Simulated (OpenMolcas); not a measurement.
Run report: CoH₂SCl₅ (charge −2), single-point calculation (part 1 of 3)

- system: CoH₂SCl₅, charge −2, multiplicity 5
- method: NEVPT2/ANO-R1, sfX2C (OpenMolcas 26.06)

The geometry comes from this level: GFN2-xTB.

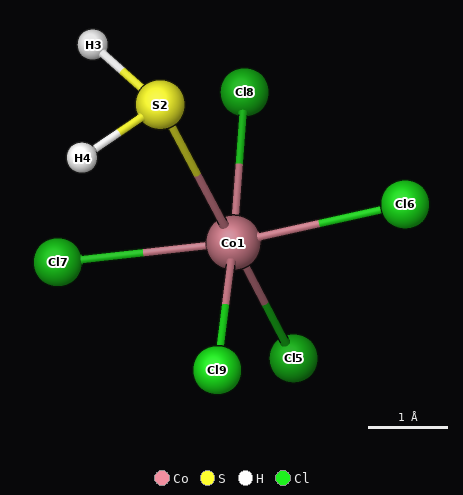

**Figure 1.** The input geometry (ball-and-stick view, seen at a tilt; atoms are numbered from 1 in the order of the input). Sticks mark near contacts.

## Input
```
* Cl5CoH2S NEVPT2

&GATEWAY
  BasisSet
  Co.ANO-R1....
  Co1 0.188860 0.001080 -0.819320 angstrom
  End of Basis
  BasisSet
  S.ANO-R1....
  S2 0.156690 -0.002290 1.959120 angstrom
  End of Basis
  BasisSet
  H.ANO-R1....
  H3 -0.731620 0.943340 2.252690 angstrom
  H4 -0.720750 -0.957560 2.249790 angstrom
  End of Basis
  BasisSet
  Cl.ANO-R1....
  Cl5 0.198420 0.009290 -3.152280 angstrom
  Cl6 2.566330 0.006990 -0.644070 angstrom
  Cl7 -2.118790 -0.004250 -0.641510 angstrom
  Cl8 0.224060 2.332860 -0.596540 angstrom
  Cl9 0.236790 -2.329470 -0.607880 angstrom
  End of Basis
  RICD
  Finite
  RX2C

&SEWARD

&RASSCF
  FileOrb=$CurrDir/step2.RasOrb
  Spin=5
  Nactel=6 0 0
  Inactive=63
  Ras2=5
  OrbListing=NoCore
  OrbAppear=Compact

&CASPT2
  SC-NEVPT2
```

Hardware: 1 thread of Arm Neoverse V2, 24 GiB of memory available, shared host.

Launch command:
```bash
export MOLCAS_MEM=1860
pymolcas step10.input > step10.log
```

## The program's output
```
--- Start Module: gateway ---

                                              &GATEWAY

                       available to each process: 1.9 GB of memory, 1 thread

++    Symmetry information:
      ---------------------

                    Character Table for C1

                             E
                    a        1  x, y, xy, Rz, z, xz, Ry, yz, Rx, I
--

++    Basis set information:
      ----------------------

      Basis set label: CO.ANO-R...5S3P2D1F.

      Electronic valence basis set:
      ------------------
      Associated Effective Charge  27.000000 au
      Associated Actual Charge     27.000000 au
      Nuclear Model: Finite nucleus - Gaussian distribution
        Gaussian exponent, Xi/bohr**(-2):  2.87167E+08

      Shell  nPrim  nBasis  Cartesian Spherical Contaminant
         s      20       5        X
         p      12       3        X
         d       9       2                 X
         f       5       1                 X

      Basis set label: S.ANO-R...4S3P1D.

      Electronic valence basis set:
      ------------------
      Associated Effective Charge  16.000000 au
      Associated Actual Charge     16.000000 au
      Nuclear Model: Finite nucleus - Gaussian distribution
        Gaussian exponent, Xi/bohr**(-2):  4.04080E+08

      Shell  nPrim  nBasis  Cartesian Spherical Contaminant
         s      17       4        X
         p      11       3        X
         d       7       1                 X

      Basis set label: H.ANO-R...2S1P.

      Electronic valence basis set:
      ------------------
      Associated Effective Charge   1.000000 au
      Associated Actual Charge      1.000000 au
      Nuclear Model: Finite nucleus - Gaussian distribution
        Gaussian exponent, Xi/bohr**(-2):  2.12482E+09

      Shell  nPrim  nBasis  Cartesian Spherical Contaminant
         s       7       2        X
         p       4       1        X

      Basis set label: CL.ANO-R...4S3P1D.

      Electronic valence basis set:
      ------------------
      Associated Effective Charge  17.000000 au
      Associated Actual Charge     17.000000 au
      Nuclear Model: Finite nucleus - Gaussian distribution
        Gaussian exponent, Xi/bohr**(-2):  3.84638E+08

      Shell  nPrim  nBasis  Cartesian Spherical Contaminant
         s      17       4        X
         p      11       3        X
         d       7       1                 X
--

++    Molecular structure info:
      -------------------------

                    ************************************************
                    **** Cartesian Coordinates / bohr, angstrom ****
                    ************************************************

     Center  Label                x              y              z                     x              y              z
        1      CO1              0.356894       0.002041      -1.548290              0.188860       0.001080      -0.819320
        2      S2               0.296101      -0.004327       3.702200              0.156690      -0.002290       1.959120
        3      H3              -1.382561       1.782654       4.256967             -0.731620       0.943340       2.252690
        4      H4              -1.362020      -1.809526       4.251487             -0.720750      -0.957560       2.249790
        5      CL5              0.374959       0.017556      -5.956946              0.198420       0.009290      -3.152280
        6      CL6              4.849661       0.013209      -1.217116              2.566330       0.006990      -0.644070
        7      CL7             -4.003933      -0.008031      -1.212278             -2.118790      -0.004250      -0.641510
        8      CL8              0.423412       4.408466      -1.127297              0.224060       2.332860      -0.596540
        9      CL9              0.447468      -4.402060      -1.148727              0.236790      -2.329470      -0.607880

                    ***************************************
                    *    InterNuclear Distances / bohr    *
                    ***************************************

               1 CO1           2 S2            3 H3            4 H4            5 CL5           6 CL6
    1 CO1      0.000000
    2 S2       5.250846        0.000000
    3 H3       6.316431        2.513758        0.000000
    4 H4       6.314575        2.511936        3.592243        0.000000
    5 CL5      4.408720        9.659493       10.513252       10.515105        0.000000
    6 CL6      4.504970        6.703349        8.481575        8.474253        6.518356        0.000000
    7 CL7      4.373764        6.530115        6.323827        6.330704        6.456564        8.853620
    8 CL8      4.426991        6.543165        6.256735        8.413235        6.527477        6.238432
    9 CL9      4.423117        6.549386        8.415535        6.257618        6.531251        6.235269

               7 CL7           8 CL8           9 CL9
    7 CL7      0.000000
    8 CL8      6.254123        0.000000
    9 CL9      6.255118        8.810586        0.000000

                    *******************************************
                    *    InterNuclear Distances / angstrom    *
                    *******************************************

               1 CO1           2 S2            3 H3            4 H4            5 CL5           6 CL6
    1 CO1      0.000000
    2 S2       2.778628        0.000000
    3 H3       3.342511        1.330223        0.000000
    4 H4       3.341529        1.329259        1.900933        0.000000
    5 CL5      2.332994        5.111583        5.563373        5.564354        0.000000
    6 CL6      2.383928        3.547259        4.488256        4.484381        3.449365        0.000000
    7 CL7      2.314496        3.455588        3.346425        3.350064        3.416667        4.685134
    8 CL8      2.342663        3.462494        3.310922        4.452092        3.454192        3.301236
    9 CL9      2.340613        3.465786        4.453309        3.311389        3.456189        3.299562

               7 CL7           8 CL8           9 CL9
    7 CL7      0.000000
    8 CL8      3.309539        0.000000
    9 CL9      3.310066        4.662361        0.000000

                    **************************************
                    *    Valence Bond Angles / degree    *
                    **************************************
                          Atom centers                 Phi
                      3 H3       2 S2       4 H4        91.25
--

            Nuclear Potential Energy           1265.96608947 au

--- Stop Module: gateway /rc=_RC_ALL_IS_WELL_ ---
--- Module gateway spent 2 seconds ---

--- Start Module: seward ---

                                              &SEWARD

                       available to each process: 1.9 GB of memory, 1 thread

               SEWARD will generate:
                  Multipole Moment integrals up to order  2
                  Kinetic Energy integrals
                  Nuclear Attraction integrals (finite nuclei - Gaussian type)
                  One-Electron Hamiltonian integrals
                  Velocity integrals
                  Relativistic X2C integrals
                  Orbital angular momentum around (  0.3767   0.0036  -1.2591 )
                  Velocity quadrupole around (  0.3767   0.0036  -1.2591 )
                  Atomic mean-field integrals
                  RI decomposed two-electron repulsion integrals stored Cholesky style
                   - acCD auxiliary basis
                   - CD Threshold:   1.00E-04

                   Integrals are discarded if absolute value <: 1.00E-14
                   Integral cutoff threshold is set to       <: 1.00E-16

            Nuclear Potential Energy           1265.96608947 au

      Basis set specifications :
      Symmetry species         a
      Basis functions          149

--- Stop Module: seward /rc=_RC_ALL_IS_WELL_ ---
--- Module seward spent 12 seconds ---

--- Start Module: rasscf ---

                                              &RASSCF

                       available to each process: 1.9 GB of memory, 1 thread

      Header of the ONEINT file:
      --------------------------

      OrdInt status: non-squared

      Cartesian coordinates in angstrom:
      -----------------------------------------------------
      No.  Label        X            Y            Z
      -----------------------------------------------------
       1   CO1        0.18886000   0.00108000  -0.81932000
       2   S2         0.15669000  -0.00229000   1.95912000
       3   H3        -0.73162000   0.94334000   2.25269000
       4   H4        -0.72075000  -0.95756000   2.24979000
       5   CL5        0.19842000   0.00929000  -3.15228000
       6   CL6        2.56633000   0.00699000  -0.64407000
       7   CL7       -2.11879000  -0.00425000  -0.64151000
       8   CL8        0.22406000   2.33286000  -0.59654000
       9   CL9        0.23679000  -2.32947000  -0.60788000
      -----------------------------------------------------
      Nuclear repulsion energy = 1265.96608947

++    Wave function specifications:
      -----------------------------

      Number of closed shell electrons         126
      Number of electrons in active shells       6
      Max number of holes in RAS1 space          0
      Max nr of electrons in RAS3 space          0
      Number of inactive orbitals               63
      Number of active orbitals                  5
      Number of secondary orbitals              81
      Spin quantum number                      2.0
      State symmetry                             1
--

++    Orbital specifications:
      -----------------------

      Symmetry species                           1
                                                 a
      Frozen orbitals                            0
      Inactive orbitals                         63
      Active orbitals                            5
      RAS1 orbitals                              0
      RAS2 orbitals                              5
      RAS3 orbitals                              0
      Secondary orbitals                        81
      Deleted orbitals                           0
      Number of basis functions                149
--

++    CI expansion specifications:
      ----------------------------

      Number of CSFs                             5
      Number of determinants                     5
      Number of root(s) required                 1
      Root chosen for geometry opt.              1
      CI root used                               1

      highest root included in the CI            1
      max. size of the explicit Hamiltonian      5
--

++    Optimization specifications:
      ----------------------------

      RASSCF algorithm: LK RI/DF
      Maximum number of macro iterations       200
      Maximum number of SX iterations          100
      Threshold for RASSCF energy            1.000E-08
      Threshold for max MO rotation          1.000E-01
      Threshold for max BLB element          1.000E-04
      Level shift parameter                  5.000E-01
      Make Quasi-Newton update
--

      The MO-coefficients are taken from the file:
      step2.RasOrb
      Title: RASSCF average (pseudo-natural) orbitals

      Total molecular charge   -2.00

      ************************************************************************************************************************
      *                                            Wave function control section                                             *
      ************************************************************************************************************************

                                         RASSCF iterations: Energy and convergence statistics
                                         ----------------------------------------------------
```

Cost: the OpenMolcas run behind this (9 atoms in its input) needed 60 s of wall time on one thread of Arm Neoverse V2. The machine was shared with other jobs, which can slow a run.
